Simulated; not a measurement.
System: U⁹⁺ (Z = 92, 83 electrons), configuration [Xe] 4f14 5d10 6s2 6p3 (high spin). The calculation used the in-house radial solver at this level: scalar-relativistic Kohn-Sham, BLYP, spin-polarised, spherical densities, finite nucleus.

Wanted: the number of electrons inside radius r (solid) and the radial density 4πr²ρ (dashed).

The count levels off at 83 electrons. Half of them lie within 0.306 bohr, 90 % within 0.999 bohr and 99 % within 1.91 bohr. The radial density has minima at 0.0173, 0.0749 and 0.209 bohr, where the count stands at 1.8, 10.9 and 30.1; these part the shells that the density resolves.

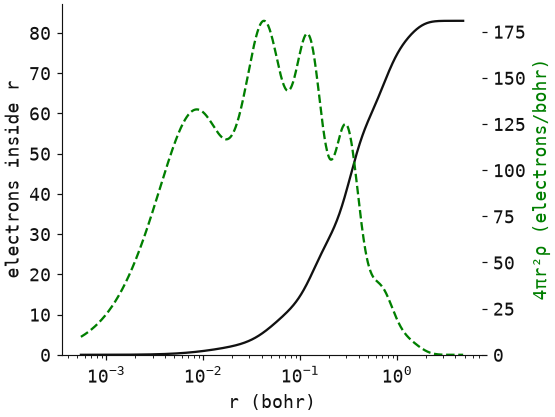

Cost: the run behind this took 0.33 s of wall time on one thread (processor not recorded).
